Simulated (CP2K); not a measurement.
# NEXAFS of methyl isothiocyanate from linear-response TDDFT, part 2 of 2

Where do the core excitations of methyl isothiocyanate lie (C K edge), and which settings decide that?

CP2K 2026.2; core excitations of methyl isothiocyanate by linear-response TDDFT with core-valence separation.

So far. Step 2 (Geometry): The optimisation converged. Bond lengths (Å): C1–N2 1.427, N2–C3 1.201, C3–S4 1.584, C–H 1.097 to 1.100. Step 4 (GW2X correction, C K edge): Against PBEh(45%) in aug-cc-pVDZ, the leading lines move by +6.43 eV (C1, to 291.03) and +5.56 eV (C3, to 288.61).

### 5. Another functional, C K edge

Level of this step: core excitations by linear-response TDDFT with core-valence separation, all-electron GAPW, PBEh(60%) (CP2K).

Changed: functional from PBEh(45%) to PBEh(60%).

run.inp

```
&GLOBAL
  PROJECT mol
  RUN_TYPE ENERGY
  PRINT_LEVEL LOW
  PREFERRED_DIAG_LIBRARY SCALAPACK
&END GLOBAL
&FORCE_EVAL
  &DFT
    BASIS_SET_FILE_NAME EMSL_BASIS_SETS
    POTENTIAL_FILE_NAME POTENTIAL
    AUTO_BASIS RI_XAS MEDIUM
    CHARGE 0
    &MGRID
      CUTOFF 300
      REL_CUTOFF 50
      NGRIDS 5
    &END MGRID
    &QS
      METHOD GAPW
    &END QS
    &POISSON
      PERIODIC NONE
      PSOLVER WAVELET
    &END POISSON
    &SCF
      SCF_GUESS ATOMIC
      EPS_SCF 1.0E-07
      MAX_SCF 60
    &END SCF
    &XC
      &XC_FUNCTIONAL
        &HYB_GGA_XC_PBEH
          _BETA 0.60
        &END HYB_GGA_XC_PBEH
      &END XC_FUNCTIONAL
      &HF
        FRACTION 0.6
        &MEMORY
          MAX_MEMORY 3000
        &END MEMORY
      &END HF
    &END XC
    &XAS_TDP
      &DONOR_STATES
        DEFINE_EXCITED BY_INDEX
        ATOM_LIST 1 3
        STATE_TYPES 1s 1s
        N_SEARCH 8
        LOCALIZE
      &END DONOR_STATES
      TAMM_DANCOFF T
      N_EXCITED 30
      GRID C 150 200
      &KERNEL
        RI_REGION 3
        &XC_FUNCTIONAL
          &HYB_GGA_XC_PBEH
            _BETA 0.60
          &END HYB_GGA_XC_PBEH
        &END XC_FUNCTIONAL
        &EXACT_EXCHANGE
          FRACTION 0.6
        &END EXACT_EXCHANGE
      &END KERNEL
    &END XAS_TDP
    &LOCALIZE
    &END LOCALIZE
  &END DFT
  &SUBSYS
    &CELL
      ABC 13 13 13
      PERIODIC NONE
    &END CELL
    &TOPOLOGY
      &CENTER_COORDINATES
      &END CENTER_COORDINATES
    &END TOPOLOGY
    &COORD
      C    -0.984924   -0.024201    0.004653
      N     0.375463    0.408215    0.015422
      C     1.544204    0.130458   -0.002544
      S     3.109377   -0.109808   -0.022142
      H    -1.201615   -0.589774   -0.913369
      H    -1.648932    0.847851    0.042748
      H    -1.193573   -0.662740    0.875233
    &END COORD
    &KIND C
      BASIS_SET aug-cc-pVDZ
      POTENTIAL ALL
    &END KIND
    &KIND N
      BASIS_SET aug-cc-pVDZ
      POTENTIAL ALL
    &END KIND
    &KIND S
      BASIS_SET aug-cc-pVDZ
      POTENTIAL ALL
    &END KIND
    &KIND H
      BASIS_SET aug-cc-pVDZ
      POTENTIAL ALL
    &END KIND
  &END SUBSYS
&END FORCE_EVAL
```

Started as:

```console
OMP_NUM_THREADS=2 cp2k.psmp -i run.inp -o run.out
```

Numbers of over 12 decimals in the logs are rounded to 6 here.

What it wrote:

```text
 [... SCF ...]
 Total energy:                                              -530.726047
 [...]
  # Start of calculations for donor state of type 1s for atom   1 of kind C
    The following localized MO(s) have been associated with the donor state(s)
    based on the overlap with the components of a minimal STO basis:
                                             Spin   MO index     overlap(sum)
                                                1          4          0.99568
[...]
Mulliken population analysis retricted to the associated MO(s) yields:
                                                  Spin  MO index     charge
                                                     1         3      1.001
    Calculations done:
    First singlet XAS excitation energy (eV):                286.814619
  !===========================================================================!
  !     End of TDDFPT driven X-rays absorption spectroscopy calculations      !
  !===========================================================================!
 ENERGY| Total FORCE_EVAL ( QS ) energy [hartree]           -530.726047
```

Wall time 48 s (2 threads of Arm Neoverse V2, shared host); peak memory 1.4 GiB; 78 s of CPU time.

Against PBEh(45%) in aug-cc-pVDZ, the leading lines move by +4.52 eV (C1, to 289.12) and +3.76 eV (C3, to 286.81); the strength of C1's goes from 0.0161 to 0.0379. The next line of C1 over the strength cut lies 0.83 eV higher, against 0.73.

### 6. Another basis, C K edge

Changed: basis from aug-cc-pVDZ to 6-31G*.

run.inp

```
&GLOBAL
  PROJECT mol
  RUN_TYPE ENERGY
  PRINT_LEVEL LOW
  PREFERRED_DIAG_LIBRARY SCALAPACK
&END GLOBAL
&FORCE_EVAL
  &DFT
    BASIS_SET_FILE_NAME EMSL_BASIS_SETS
    POTENTIAL_FILE_NAME POTENTIAL
    AUTO_BASIS RI_XAS MEDIUM
    CHARGE 0
    &MGRID
      CUTOFF 300
      REL_CUTOFF 50
      NGRIDS 5
    &END MGRID
    &QS
      METHOD GAPW
    &END QS
    &POISSON
      PERIODIC NONE
      PSOLVER WAVELET
    &END POISSON
    &SCF
      SCF_GUESS ATOMIC
      EPS_SCF 1.0E-07
      MAX_SCF 60
    &END SCF
    &XC
      &XC_FUNCTIONAL
        &HYB_GGA_XC_PBEH
          _BETA 0.45
        &END HYB_GGA_XC_PBEH
      &END XC_FUNCTIONAL
      &HF
        FRACTION 0.45
        &MEMORY
          MAX_MEMORY 3000
        &END MEMORY
      &END HF
    &END XC
    &XAS_TDP
      &DONOR_STATES
        DEFINE_EXCITED BY_INDEX
        ATOM_LIST 1 3
        STATE_TYPES 1s 1s
        N_SEARCH 8
        LOCALIZE
      &END DONOR_STATES
      TAMM_DANCOFF T
      N_EXCITED 30
      GRID C 150 200
      &KERNEL
        RI_REGION 3
        &XC_FUNCTIONAL
          &HYB_GGA_XC_PBEH
            _BETA 0.45
          &END HYB_GGA_XC_PBEH
        &END XC_FUNCTIONAL
        &EXACT_EXCHANGE
          FRACTION 0.45
        &END EXACT_EXCHANGE
      &END KERNEL
    &END XAS_TDP
    &LOCALIZE
    &END LOCALIZE
  &END DFT
  &SUBSYS
    &CELL
      ABC 13 13 13
      PERIODIC NONE
    &END CELL
    &TOPOLOGY
      &CENTER_COORDINATES
      &END CENTER_COORDINATES
    &END TOPOLOGY
    &COORD
      C    -0.984924   -0.024201    0.004653
      N     0.375463    0.408215    0.015422
      C     1.544204    0.130458   -0.002544
      S     3.109377   -0.109808   -0.022142
      H    -1.201615   -0.589774   -0.913369
      H    -1.648932    0.847851    0.042748
      H    -1.193573   -0.662740    0.875233
    &END COORD
    &KIND C
      BASIS_SET 6-31G*
      POTENTIAL ALL
    &END KIND
    &KIND N
      BASIS_SET 6-31G*
      POTENTIAL ALL
    &END KIND
    &KIND S
      BASIS_SET 6-31G*
      POTENTIAL ALL
    &END KIND
    &KIND H
      BASIS_SET 6-31G*
      POTENTIAL ALL
    &END KIND
  &END SUBSYS
&END FORCE_EVAL
```

What it wrote:

```text
 [... SCF ...]
 Total energy:                                              -530.659418
 [...]
  # Start of calculations for donor state of type 1s for atom   1 of kind C
    The following localized MO(s) have been associated with the donor state(s)
    based on the overlap with the components of a minimal STO basis:
                                             Spin   MO index     overlap(sum)
                                                1          4          0.99811
[...]
Mulliken population analysis retricted to the associated MO(s) yields:
                                                  Spin  MO index     charge
                                                     1         3      1.002
    Calculations done:
    First singlet XAS excitation energy (eV):                283.068657
  !===========================================================================!
  !     End of TDDFPT driven X-rays absorption spectroscopy calculations      !
  !===========================================================================!
 ENERGY| Total FORCE_EVAL ( QS ) energy [hartree]           -530.659418
```

Wall time 34 s (2 threads); peak memory 1.2 GiB; 51 s of CPU time.

Against PBEh(45%) in aug-cc-pVDZ, the leading lines move by -0.01 eV (C1, to 284.59) and +0.02 eV (C3, to 283.07); the strength of C1's goes from 0.0161 to 0.0233. The next line of C1 over the strength cut lies 0.88 eV higher, against 0.73.

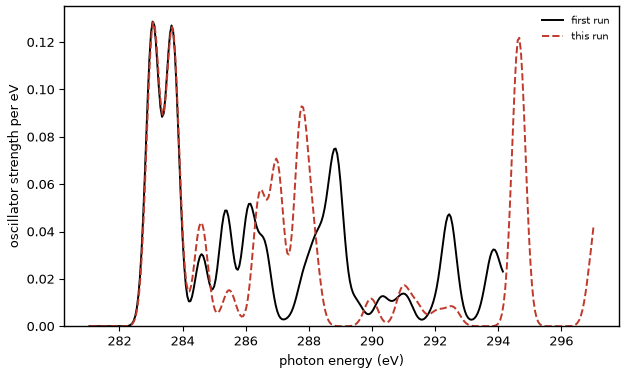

This run beside the first.

### 7. Another input, C K edge

In this try the input is made faulty on purpose, to show what that does.

run.inp

```
&GLOBAL
  PROJECT mol
  RUN_TYPE ENERGY
  PRINT_LEVEL LOW
  PREFERRED_DIAG_LIBRARY SCALAPACK
&END GLOBAL
&FORCE_EVAL
  &DFT
    BASIS_SET_FILE_NAME EMSL_BASIS_SETS
    POTENTIAL_FILE_NAME POTENTIAL
    AUTO_BASIS RI_XAS MEDIUM
    CHARGE 0
    &MGRID
      CUTOFF 60
      REL_CUTOFF 50
      NGRIDS 5
    &END MGRID
    &QS
      METHOD GAPW
    &END QS
    &POISSON
      PERIODIC NONE
      PSOLVER WAVELET
    &END POISSON
    &SCF
      SCF_GUESS ATOMIC
      EPS_SCF 1.0E-07
      MAX_SCF 60
    &END SCF
    &XC
      &XC_FUNCTIONAL
        &HYB_GGA_XC_PBEH
          _BETA 0.45
        &END HYB_GGA_XC_PBEH
      &END XC_FUNCTIONAL
      &HF
        FRACTION 0.45
        &MEMORY
          MAX_MEMORY 3000
        &END MEMORY
      &END HF
    &END XC
    &XAS_TDP
      &DONOR_STATES
        DEFINE_EXCITED BY_INDEX
        ATOM_LIST 1 3
        STATE_TYPES 1s 1s
        N_SEARCH 8
        LOCALIZE
      &END DONOR_STATES
      TAMM_DANCOFF T
      N_EXCITED 30
      GRID C 150 200
      &KERNEL
        RI_REGION 3
        &XC_FUNCTIONAL
          &HYB_GGA_XC_PBEH
            _BETA 0.45
          &END HYB_GGA_XC_PBEH
        &END XC_FUNCTIONAL
        &EXACT_EXCHANGE
          FRACTION 0.45
        &END EXACT_EXCHANGE
      &END KERNEL
    &END XAS_TDP
    &LOCALIZE
    &END LOCALIZE
  &END DFT
  &SUBSYS
    &CELL
      ABC 13 13 13
      PERIODIC NONE
    &END CELL
    &TOPOLOGY
      &CENTER_COORDINATES
      &END CENTER_COORDINATES
    &END TOPOLOGY
    &COORD
      C    -0.984924   -0.024201    0.004653
      N     0.375463    0.408215    0.015422
      C     1.544204    0.130458   -0.002544
      S     3.109377   -0.109808   -0.022142
      H    -1.201615   -0.589774   -0.913369
      H    -1.648932    0.847851    0.042748
      H    -1.193573   -0.662740    0.875233
    &END COORD
    &KIND C
      BASIS_SET aug-cc-pVDZ
      POTENTIAL ALL
    &END KIND
    &KIND N
      BASIS_SET aug-cc-pVDZ
      POTENTIAL ALL
    &END KIND
    &KIND S
      BASIS_SET aug-cc-pVDZ
      POTENTIAL ALL
    &END KIND
    &KIND H
      BASIS_SET aug-cc-pVDZ
      POTENTIAL ALL
    &END KIND
  &END SUBSYS
&END FORCE_EVAL
```

What it wrote:

```text
 [... SCF ...]
 Total energy:                                              -526.973631
 [...]
  # Start of calculations for donor state of type 1s for atom   1 of kind C
    The following localized MO(s) have been associated with the donor state(s)
    based on the overlap with the components of a minimal STO basis:
                                             Spin   MO index     overlap(sum)
                                                1          4          0.99615
[...]
Mulliken population analysis retricted to the associated MO(s) yields:
                                                  Spin  MO index     charge
                                                     1         3      0.995
    Calculations done:
    First singlet XAS excitation energy (eV):                293.333605
  !===========================================================================!
  !     End of TDDFPT driven X-rays absorption spectroscopy calculations      !
  !===========================================================================!
 ENERGY| Total FORCE_EVAL ( QS ) energy [hartree]           -526.973631
```

The job ended after 18 s (2 threads; peak memory 0.79 GiB; 31 s of CPU time).

The input has a fault: the plane-wave cutoff is far too low. Against PBEh(45%) in aug-cc-pVDZ, the leading lines move by -5.09 eV (C1, to 279.51) and +10.28 eV (C3, to 293.33); the strength of C1's goes from 0.0161 to 0.0180. The next line of C1 over the strength cut lies 1.02 eV higher, against 0.73.

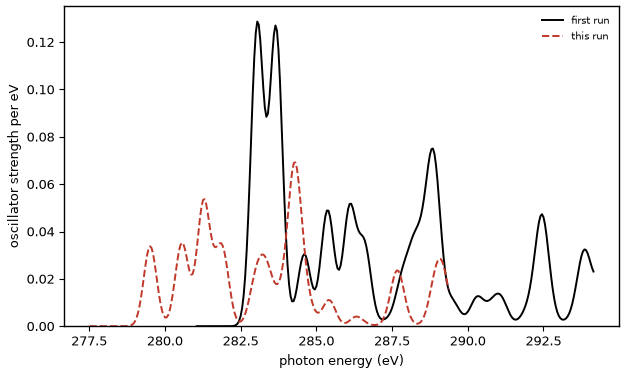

This run beside the first.

### 8. The C K edge level by level

| level | exact exchange (%) | C1 (eV) | C3 (eV) |
| --- | --- | --- | --- |
| PBEh(45%) | 45 | 284.60 | 283.05 |
| PBEh(60%) | 60 | 289.12 | 286.81 |
| PBEh(45%) + GW2X | 45 | 291.03 | 288.61 |

Leading lines.

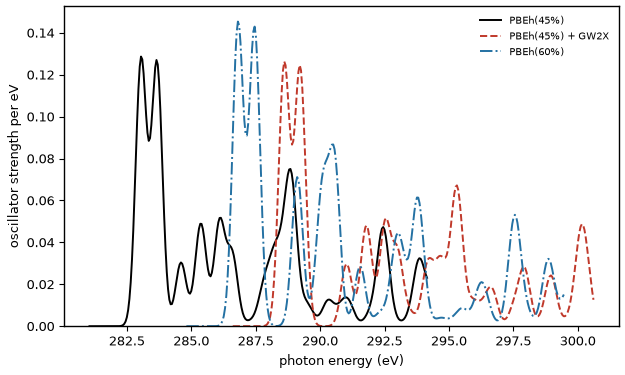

The spectrum at each level.

### 9. What came out

| Quantity | Value |
| --- | --- |
| C 1s ionisation energy, PBEh(45%) + GW2X | C1 294.25 and C3 294.81 eV |
| C K edge, leading lines, PBEh(45%) + GW2X | C1 291.03 eV and C3 288.61 eV |

What this shows: At the C K edge the leading line of C1 moves from 284.6 eV (PBEh(45%)) to 289.1 eV (PBEh(60%)); with GW2X it lies at 291.0 eV (PBEh(45%)). At PBEh(45%) + GW2X the leading lines run from C3 (bonded to N and S) to C1 (bonded to N and 3 H) over 2.42 eV. Runs at the S K edge aren't shown: these contracted bases don't describe a second-row 1s level, and GW2X moved it by tens of eV. Lines are vertical, at one geometry, with no vibrational structure. GW2X ionisation energies and lines can be off by 1 to 2 eV either way, and a good line position may hide errors that cancel. These values hold no scalar relativity, about 0.1 eV for C 1s. Rydberg lines, and the discretised continuum above threshold, depend on the basis and the box.

[Banner, clock and machine lines of the logs are left out without a mark of their own.]

[Logs are printed without paths, hosts, clocks, repeated set-up lines and the standing remarks that a program may print on its own settings, such as how far it seeks lower states.]

[Hosts, paths, dates, database ids (printed as entryN), source tags and the programs' standing remarks are cut or masked in the printed files.]
